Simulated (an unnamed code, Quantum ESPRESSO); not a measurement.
# Charging honeycomb SiGe, 1 layer, part 2 of 4

Aim: potential against charge for honeycomb SiGe, 1 layer facing a metal electrode, and the capacitance that follows.

Quantum ESPRESSO 7.5; plane-wave DFT, PBEsol, GBRV ultrasoft pseudopotentials; geometry by the unnamed code with PAW datasets.

So far: The structure; Relaxation with the unnamed code.

**3. SCF with pw.x: charge -0.0405 e**

ESM with bc3 puts vacuum below and a metal electrode at the cell's upper end, z = c/2, which holds the counter charge and sets the zero of potential. tot_charge counts missing electrons, so a negative value adds electrons. The energies and forces that the log prints for charged cells are not used here.

Level of this step: plane-wave DFT, PBEsol, GBRV ultrasoft pseudopotentials (Quantum ESPRESSO 7.5).

q0.in reads:

```
&control
  prefix = 'q0'
  outdir = './out'
  pseudo_dir = './pseudo'
  calculation = 'scf'
  tprnfor = .true.
/
&system
  ibrav = 0
  nat = 2
  ntyp = 2
  ecutwfc = 40
  ecutrho = 200
  occupations = 'smearing'
  smearing = 'fd'
  degauss = 0.004
  assume_isolated = 'esm'
  esm_bc = 'bc3'
  tot_charge = -0.0405
/
&electrons
  conv_thr = 1e-08
  mixing_beta = 0.4
  electron_maxstep = 120
  mixing_mode = 'local-TF'
/
ATOMIC_SPECIES
  Ge  72.6300  ge_pbesol_v1.4.uspp.F.UPF
  Si  28.0850  si_pbesol_v1.uspp.F.UPF
CELL_PARAMETERS angstrom
  3.94116749013940 0.00000000000000 -0.00000000000000
  -1.97058374506970 3.41315116703008 -0.00000000000000
  -0.00000000000000 -0.00000000000000 16.58000000000000
ATOMIC_POSITIONS crystal
  Ge  0.666666666667 0.333333333333 0.163461514958
  Si  0.333333333333 0.666666666667 0.198420270326
K_POINTS automatic
  24 24 1 0 0 0
```

Command:

```bash
OMP_NUM_THREADS=1 mpirun -n 4 pw.x -nk 4 -in q0.in > q0.out
```

The program printed:

```text
Program PWSCF v.7.5 starts
[citation notice left out]

     Parallel version (MPI & OpenMP), running on       4 processor cores
     Number of MPI processes:                 4
     Threads/MPI process:                     1

     MPI processes distributed on     1 nodes
[...]
Current dimensions of program PWSCF are:
     Max number of different atomic species (ntypx) = 10
     Max number of k-points (npk) =  40000
     Max angular momentum in pseudopotentials (lmaxx) =  4
     Message from routine setup:
     using ibrav=0 with symmetry is DISCOURAGED, use correct ibrav instead

     K-points division:     npool     =       4
     Subspace diagonalization in iterative solution of the eigenvalue problem:
     a serial algorithm will be used

     G-vector sticks info
     --------------------
     sticks:   dense  smooth     PW     G-vecs:    dense   smooth      PW
     Sum         757     595    187                71901    51181    8307

     Using Slab Decomposition

     bravais-lattice index     =            0
     lattice parameter (alat)  =       7.4477  a.u.
     unit-cell volume          =    1505.0868 (a.u.)^3
     number of atoms/cell      =            2
     number of atomic types    =            2
     number of electrons       =        18.04
     number of Kohn-Sham states=           13
     kinetic-energy cutoff     =      40.0000  Ry
     charge density cutoff     =     200.0000  Ry
     scf convergence threshold =      1.0E-08
     mixing beta               =       0.4000
     number of iterations used =            8  local-TF  mixing
     Exchange-correlation= SLA  PW   PSX  PSC
                           (   1   4  10   8   0   0   0)

     Effective Screening Medium Method
     =================================
     Boundary Conditions: Vacuum-Slab-Metal
     total charge in unit cell        =  -0.0405
     grid points for fit at edges     =        4

     celldm(1)=   7.447727  celldm(2)=   0.000000  celldm(3)=   0.000000
     celldm(4)=   0.000000  celldm(5)=   0.000000  celldm(6)=   0.000000

     crystal axes: (cart. coord. in units of alat)
               a(1) = (   1.000000   0.000000  -0.000000 )
               a(2) = (  -0.500000   0.866025  -0.000000 )
               a(3) = (  -0.000000  -0.000000   4.206875 )

     reciprocal axes: (cart. coord. in units 2 pi/alat)
               b(1) = (  1.000000  0.577350  0.000000 )
               b(2) = (  0.000000  1.154701  0.000000 )
               b(3) = (  0.000000  0.000000  0.237706 )

     PseudoPot. # 1 for Ge read from file:
     ./pseudo/ge_pbesol_v1.4.uspp.F.UPF
     Pseudo is Ultrasoft + core correction, Zval = 14.0
     Generated by new atomic code, or converted to UPF format
     Using radial grid of  873 points,  6 beta functions with:
                l(1) =   0
                l(2) =   0
                l(3) =   1
                l(4) =   1
                l(5) =   2
                l(6) =   2
     Q(r) pseudized with  8 coefficients,  rinner =    1.400   1.400   1.400
                                                       1.400   1.400

     PseudoPot. # 2 for Si read from file:
     ./pseudo/si_pbesol_v1.uspp.F.UPF
     Pseudo is Ultrasoft + core correction, Zval =  4.0
     Generated by new atomic code, or converted to UPF format
     Using radial grid of  899 points,  6 beta functions with:
                l(1) =   0
                l(2) =   0
                l(3) =   1
                l(4) =   1
                l(5) =   2
                l(6) =   2
     Q(r) pseudized with  8 coefficients,  rinner =    0.900   0.900   0.900
                                                       0.900   0.900

     atomic species   valence    mass     pseudopotential
     Ge               14.00    72.63000     Ge( 1.00)
     Si                4.00    28.08500     Si( 1.00)

      6 Sym. Ops. (no inversion) found

   Cartesian axes

     site n.     atom                  positions (alat units)
         1        Ge     tau(   1) = (   0.5000000   0.2886751   0.6876622  )
         2        Si     tau(   2) = (  -0.0000000   0.5773503   0.8347293  )

     number of k points=    61  Fermi-Dirac smearing, width (Ry)=  0.0040
                       cart. coord. in units 2pi/alat
        k(    1) = (   0.0000000   0.0000000   0.0000000), wk =   0.0034722
        k(    2) = (   0.0000000   0.0481125   0.0000000), wk =   0.0208333
        k(    3) = (   0.0000000   0.0962250   0.0000000), wk =   0.0208333
        k(    4) = (   0.0000000   0.1443376   0.0000000), wk =   0.0208333
        k(    5) = (   0.0000000   0.1924501   0.0000000), wk =   0.0208333
        k(    6) = (   0.0000000   0.2405626   0.0000000), wk =   0.0208333
        k(    7) = (   0.0000000   0.2886751   0.0000000), wk =   0.0208333
        k(    8) = (   0.0000000   0.3367877   0.0000000), wk =   0.0208333
        k(    9) = (   0.0000000   0.3849002   0.0000000), wk =   0.0208333
        k(   10) = (   0.0000000   0.4330127   0.0000000), wk =   0.0208333
[...]
k(   61) = (   0.3333333   0.5773503   0.0000000), wk =   0.0069444

     Dense  grid:    71901 G-vectors     FFT dimensions: (  36,  36, 144)

     Smooth grid:    51181 G-vectors     FFT dimensions: (  30,  30, 128)

     Initial potential from superposition of free atoms

     starting charge      17.9985, renormalised to      18.0405

     negative rho (up, down):  4.567E-04 0.000E+00
     Starting wfcs are   13 randomized atomic wfcs

     Self-consistent Calculation

     iteration #  1     ecut=    40.00 Ry     beta= 0.40
     Davidson diagonalization with overlap
     ethr =  1.00E-02,  avg # of iterations =  7.2

     Threshold (ethr) on eigenvalues was too large:
     Diagonalizing with lowered threshold

     Davidson diagonalization with overlap
     c_bands:  1 eigenvalues not converged
     c_bands:  1 eigenvalues not converged
     c_bands:  1 eigenvalues not converged
     c_bands:  1 eigenvalues not converged
     c_bands:  1 eigenvalues not converged
     c_bands:  1 eigenvalues not converged
     ethr =  1.99E-04,  avg # of iterations = 15.7

     negative rho (up, down):  1.339E-04 0.000E+00

     total energy              =    -222.66991863 Ry
     estimated scf accuracy    <       0.05866808 Ry

     iteration #  2     ecut=    40.00 Ry     beta= 0.40
[...]
c_bands:  1 eigenvalues not converged
     c_bands:  1 eigenvalues not converged
     c_bands:  1 eigenvalues not converged
     c_bands:  2 eigenvalues not converged
     c_bands:  1 eigenvalues not converged
     c_bands:  1 eigenvalues not converged
     c_bands:  1 eigenvalues not converged
[...]
negative rho (up, down):  4.518E-07 0.000E+00

[...]
total energy              =    -222.66368028 Ry
     estimated scf accuracy    <       0.00139576 Ry

     iteration #  5     ecut=    40.00 Ry     beta= 0.40
[...]
c_bands:  1 eigenvalues not converged
     c_bands:  1 eigenvalues not converged
[...]
negative rho (up, down):  2.261E-07 0.000E+00

[...]
total energy              =    -222.66291135 Ry
     estimated scf accuracy    <       0.00115635 Ry

     iteration #  6     ecut=    40.00 Ry     beta= 0.40
[...]
c_bands:  1 eigenvalues not converged
     c_bands:  1 eigenvalues not converged
     c_bands:  1 eigenvalues not converged
[...]
negative rho (up, down):  3.064E-07 0.000E+00

[...]
total energy              =    -222.66278665 Ry
     estimated scf accuracy    <       0.00036162 Ry

     iteration #  7     ecut=    40.00 Ry     beta= 0.40
[...]
c_bands:  2 eigenvalues not converged
     c_bands:  2 eigenvalues not converged
     c_bands:  1 eigenvalues not converged
     c_bands:  2 eigenvalues not converged
     c_bands:  1 eigenvalues not converged
     c_bands:  2 eigenvalues not converged
     c_bands:  3 eigenvalues not converged
[...]
negative rho (up, down):  6.272E-07 0.000E+00

[...]
total energy              =    -222.66297926 Ry
     estimated scf accuracy    <       0.00023970 Ry

     iteration #  8     ecut=    40.00 Ry     beta= 0.40
[...]
c_bands:  1 eigenvalues not converged
     c_bands:  1 eigenvalues not converged
     c_bands:  1 eigenvalues not converged
     c_bands:  1 eigenvalues not converged
     c_bands:  2 eigenvalues not converged
[...]
negative rho (up, down):  4.282E-06 0.000E+00

[...]
total energy              =    -222.66281161 Ry
     estimated scf accuracy    <       0.00018145 Ry

     iteration #  9     ecut=    40.00 Ry     beta= 0.40
[...]
c_bands:  1 eigenvalues not converged
     c_bands:  1 eigenvalues not converged
     c_bands:  1 eigenvalues not converged
     c_bands:  1 eigenvalues not converged
[...]
negative rho (up, down):  4.576E-04 0.000E+00

[...]
total energy              =    -222.66301825 Ry
     estimated scf accuracy    <       0.00011061 Ry

     iteration # 10     ecut=    40.00 Ry     beta= 0.40
[...]
c_bands:  1 eigenvalues not converged
     c_bands:  1 eigenvalues not converged
     c_bands:  1 eigenvalues not converged
[...]
negative rho (up, down):  1.151E-03 0.000E+00

[...]
total energy              =    -222.66320637 Ry
     estimated scf accuracy    <       0.00009491 Ry

     iteration # 11     ecut=    40.00 Ry     beta= 0.40
[...]
c_bands:  1 eigenvalues not converged
     c_bands:  1 eigenvalues not converged
     c_bands:  1 eigenvalues not converged
[...]
negative rho (up, down):  8.935E-04 0.000E+00

[...]
total energy              =    -222.66312408 Ry
     estimated scf accuracy    <       0.00003985 Ry

     iteration # 12     ecut=    40.00 Ry     beta= 0.40
[...]
negative rho (up, down):  5.932E-04 0.000E+00

[...]
total energy              =    -222.66306522 Ry
     estimated scf accuracy    <       0.00000528 Ry

     iteration # 13     ecut=    40.00 Ry     beta= 0.40
[...]
negative rho (up, down):  5.030E-04 0.000E+00

[...]
total energy              =    -222.66305384 Ry
     estimated scf accuracy    <       0.00000123 Ry

     iteration # 14     ecut=    40.00 Ry     beta= 0.40
[...]
negative rho (up, down):  4.832E-04 0.000E+00

[...]
total energy              =    -222.66298625 Ry
     estimated scf accuracy    <       0.00000060 Ry

     iteration # 15     ecut=    40.00 Ry     beta= 0.40
[...]
negative rho (up, down):  5.014E-04 0.000E+00

[...]
total energy              =    -222.66298758 Ry
     estimated scf accuracy    <       0.00000009 Ry

     iteration # 16     ecut=    40.00 Ry     beta= 0.40
[...]
negative rho (up, down):  4.977E-04 0.000E+00

[...]
total energy              =    -222.66298982 Ry
     estimated scf accuracy    <       0.00000002 Ry

     iteration # 17     ecut=    40.00 Ry     beta= 0.40
[...]
negative rho (up, down):  5.023E-04 0.000E+00

[...]
total energy              =    -222.66298389 Ry
     estimated scf accuracy    <       0.00000001 Ry

     iteration # 18     ecut=    40.00 Ry     beta= 0.40
[...]
negative rho (up, down):  5.038E-04 0.000E+00

[...]
End of self-consistent calculation

          k = 0.0000 0.0000 0.0000 (  6477 PWs)   bands (ev):

   -27.0896 -27.0735 -27.0735 -27.0491 -27.0491 -13.9639  -6.0019  -3.5312
    -3.5312  -1.6069  -0.4647   0.7405   0.7406

          k = 0.0000 0.0481 0.0000 (  6457 PWs)   bands (ev):

   -27.0895 -27.0735 -27.0734 -27.0491 -27.0490 -13.9443  -5.9952  -3.7748
    -3.5727  -1.3805  -0.4484   0.7183   0.8182

          k = 0.0000 0.0962 0.0000 (  6437 PWs)   bands (ev):

   -27.0892 -27.0737 -27.0733 -27.0491 -27.0487 -13.8856  -5.9857  -4.2875
    -3.6878  -0.9506  -0.4051   0.7104   1.0415

          k = 0.0000 0.1443 0.0000 (  6459 PWs)   bands (ev):

   -27.0888 -27.0740 -27.0731 -27.0493 -27.0482 -13.7882  -6.0242  -4.8113
    -3.8538  -0.6584  -0.3451   0.8828   1.3854

          k = 0.0000 0.1925 0.0000 (  6471 PWs)   bands (ev):

   -27.0882 -27.0743 -27.0729 -27.0494 -27.0475 -13.6527  -6.2529  -5.1317
    -4.0462  -0.6397  -0.2904   1.2090   1.4652

          k = 0.0000 0.2406 0.0000 (  6479 PWs)   bands (ev):

   -27.0875 -27.0747 -27.0726 -27.0495 -27.0468 -13.4802  -6.7317  -5.1623
    -4.2449  -0.7849  -0.2557   1.3249   2.3112

[...]
the Fermi energy is    -2.4377 ev

!    total energy              =    -222.66298198 Ry
     estimated scf accuracy    <          1.9E-09 Ry
     smearing contrib. (-TS)   =      -0.00019727 Ry
     internal energy E=F+TS    =    -222.66278471 Ry

     The total energy is F=E-TS. E is the sum of the following terms:
     one-electron contribution =   -1790.09261080 Ry
     hartree contribution      =     902.86267021 Ry
     xc contribution           =     -61.74036506 Ry
     ewald contribution        =     726.30752094 Ry

     convergence has been achieved in  18 iterations

     negative rho (up, down):  5.038E-04 0.000E+00

     Forces acting on atoms (cartesian axes, Ry/au):

     atom    1 type  1   force =     0.00000000    0.00000000    0.00352947
     atom    2 type  2   force =    -0.00000000   -0.00000000   -0.00335636

     Total force =     0.004871     Total SCF correction =     0.000327

[...]
=------------------------------------------------------------------------------=
   JOB DONE.
=------------------------------------------------------------------------------=
[...]
```

This step gave:

| Property | Result |
| --- | --- |
| Fermi energy | -2.438 eV |
| vacuum line at the lower end of the cell, over the Fermi level | 4.302 eV |
| slope of the potential above | -0.5447 eV/Å |
| vacuum line at the upper end of the cell, over the Fermi level | 2.436 eV |

Electrostatic potential energy of an electron; zero at the Fermi level. Potential energy, planar mean against z:

| z (Å) | potential energy, planar mean (eV) |
| --- | --- |
| -8 | 4.30 |
| -7 | 4.30 |
| -6 | 4.30 |
| -5 | 4.30 |
| -4 | 4.30 |
| -3 | 4.30 |
| -2 | 4.30 |
| -1 | 4.30 |
| 0 | 4.28 |
| 1 | 3.94 |
| 2 | -1.09 |
| 3 | -13.0 |
| 4 | -0.828 |
| 5 | 3.76 |
| 6 | 3.65 |
| 7 | 3.14 |
| 8 | 2.59 |

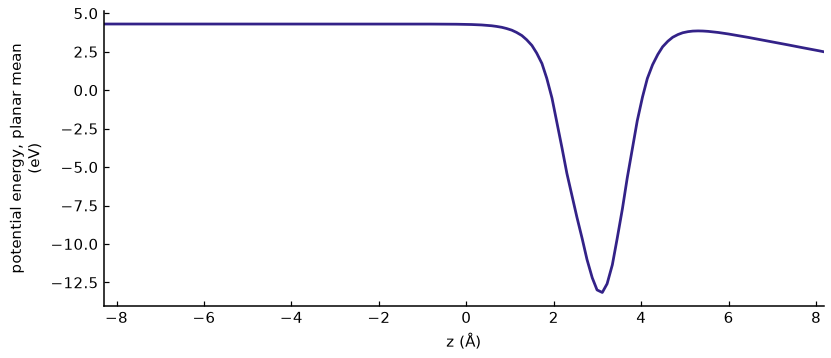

Potential energy, planar mean against z.

The run needed 18 iterations to bring the estimated error under 1e-08 Ry.

Inside the slab this potential holds the local part of the pseudopotentials, which can be repulsive at the nuclei; only its value in the vacuum has a meaning of its own.

Gauss's law asks for a slope of 180.95 q/A = -0.545 eV/Å in the gap; the run gives -0.545.

**4. SCF with pw.x: charge -0.0203 e**

The charge is stepped; where the run before has converged, its density is the start.

q1.in, as its differences from the input of step 3:

```diff
@@ -1,3 +1,3 @@
 &control
-  prefix = 'q0'
+  prefix = 'q1'
   outdir = './out'
@@ -18,3 +18,3 @@
   esm_bc = 'bc3'
-  tot_charge = -0.0405
+  tot_charge = -0.0203
 /
@@ -25,2 +25,3 @@
   mixing_mode = 'local-TF'
+  startingpot = 'file'
 /
```

Command:

```bash
cp -r out/q0.save out/q1.save
OMP_NUM_THREADS=1 mpirun -n 4 pw.x -nk 4 -in q1.in > q1.out
```

The program printed:

```text
[banner, memory and clock lines left out]
Program PWSCF v.7.5 starts
[...]
Message from routine setup:
[...]
number of electrons       =        18.02
     number of Kohn-Sham states=           13
     kinetic-energy cutoff     =      40.0000  Ry
     charge density cutoff     =     200.0000  Ry
[...]
number of k points=    61  Fermi-Dirac smearing, width (Ry)=  0.0040
[...]
Dense  grid:    71901 G-vectors     FFT dimensions: (  36,  36, 144)
[...]
The initial density is read from file :
[...]
negative rho (up, down):  5.032E-04 0.000E+00
     Starting wfcs are   13 randomized atomic wfcs
[...]
negative rho (up, down):  4.681E-04 0.000E+00
[...]
estimated scf accuracy    <       0.00594416 Ry
[...]
negative rho (up, down):  4.597E-04 0.000E+00
[...]
estimated scf accuracy    <       0.00261170 Ry
[...]
negative rho (up, down):  2.428E-04 0.000E+00
[...]
estimated scf accuracy    <       0.00022339 Ry
[...]
negative rho (up, down):  2.515E-04 0.000E+00
[...]
estimated scf accuracy    <       0.00010766 Ry
[...]
negative rho (up, down):  2.531E-04 0.000E+00
[...]
estimated scf accuracy    <       0.00010832 Ry
[...]
negative rho (up, down):  2.533E-04 0.000E+00
[...]
estimated scf accuracy    <       0.00010355 Ry
[...]
negative rho (up, down):  3.628E-04 0.000E+00
[...]
estimated scf accuracy    <       0.00007011 Ry
[...]
negative rho (up, down):  3.571E-04 0.000E+00
[...]
estimated scf accuracy    <       0.00040307 Ry
[...]
negative rho (up, down):  3.404E-04 0.000E+00
[...]
estimated scf accuracy    <       0.00045712 Ry
[...]
negative rho (up, down):  3.515E-04 0.000E+00
[...]
estimated scf accuracy    <       0.00034224 Ry
[...]
negative rho (up, down):  3.793E-04 0.000E+00
[...]
estimated scf accuracy    <       0.00013099 Ry
[...]
negative rho (up, down):  3.857E-04 0.000E+00
[...]
estimated scf accuracy    <       0.00001864 Ry
[...]
negative rho (up, down):  3.825E-04 0.000E+00
[...]
estimated scf accuracy    <       0.00000195 Ry
[...]
negative rho (up, down):  3.876E-04 0.000E+00
[...]
estimated scf accuracy    <       0.00000052 Ry
[...]
negative rho (up, down):  4.283E-04 0.000E+00
[...]
estimated scf accuracy    <       0.00000106 Ry
[...]
negative rho (up, down):  4.756E-04 0.000E+00
[...]
estimated scf accuracy    <       0.00000171 Ry
[...]
negative rho (up, down):  4.854E-04 0.000E+00
[...]
estimated scf accuracy    <       0.00000008 Ry
[...]
negative rho (up, down):  4.879E-04 0.000E+00
[...]
estimated scf accuracy    <       0.00000004 Ry
[...]
negative rho (up, down):  5.158E-04 0.000E+00
[...]
the Fermi energy is    -3.4652 ev
!    total energy              =    -222.65855424 Ry
     estimated scf accuracy    <          8.6E-09 Ry
     smearing contrib. (-TS)   =      -0.00013526 Ry
     internal energy E=F+TS    =    -222.65841898 Ry
[...]
one-electron contribution =   -1788.82024891 Ry
     hartree contribution      =     901.58540939 Ry
     xc contribution           =     -61.73110040 Ry
     ewald contribution        =     726.30752094 Ry
     convergence has been achieved in  19 iterations
     negative rho (up, down):  5.158E-04 0.000E+00
[...]
Total force =     0.005475     Total SCF correction =     0.000049
[...]
```

Numbers from this step:

* Fermi energy: -3.465 eV
* vacuum line at the lower end of the cell, over the Fermi level: 4.368 eV
* slope of the potential above: -0.2727 eV/Å
* vacuum line at the upper end of the cell, over the Fermi level: 3.465 eV

The electrode's potential over the Fermi level goes from 2.436 to 3.465 eV, the far face's from 4.302 to 4.368 eV.

(Part 2 of 4 ends here.)

[Logs are printed without paths, hosts, clocks, repeated set-up lines and the standing remarks that a program may print on its own settings, such as how far it seeks lower states.]

[Hosts, paths, dates, database ids (printed as entryN), source tags and the programs' standing remarks are cut or masked in the printed files.]

[Maps of the electrostatic potential energy from the unnamed code leave out the sawtooth potential of an applied field or a dipole correction, so their vacuum need not be flat; planar profiles and work functions include it.]
